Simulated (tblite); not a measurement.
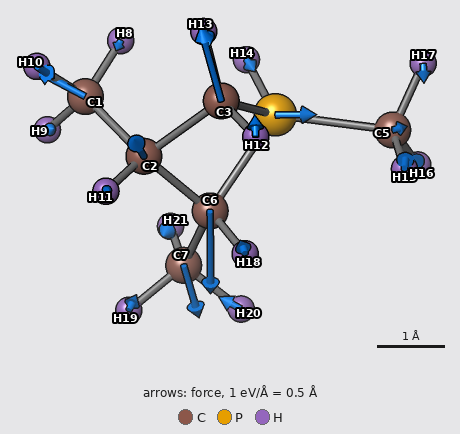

Starting geometry of C6H14P (charge +1) with the computed forces as blue arrows. A ball-and-stick model, seen from a free direction.

Level of theory: GFN2-xTB geometry optimisation, gas phase in tblite 0.8.0. 

Is this structure relaxed? If not, where do the atoms go?

Answer. It isn't relaxed: the largest force vector, on a C atom, is 3.22 eV/Å. The final displacements have little in common with the starting forces (cosine between the two patterns 0.21). The atom that moves furthest after the best rigid fit is an H atom (0.74 Å). Largest moves by element: H 0.74 Å, C 0.28 Å, P 0.22 Å. Among the contacts that change: C–C 1.477 → 1.564 Å, C–P 1.789 → 1.839 Å, C–H 1.127 → 1.087 Å, C–P 1.797 → 1.821 Å. Bond angles that change, for instance: C–C–C 87.4° → 96.6°, C–P–C 71.1° → 79.1°, C–P–H 115.9° → 108.6°. Over 79 geometry steps the energy falls by 0.994 eV.

Timing: the GFN2-xTB geometry optimisation behind this (21 atoms in its input) took 0.55 s of wall time on one thread of Arm Neoverse V1, with a peak memory of 0.18 GiB. The host was shared with other jobs, which can slow a run.
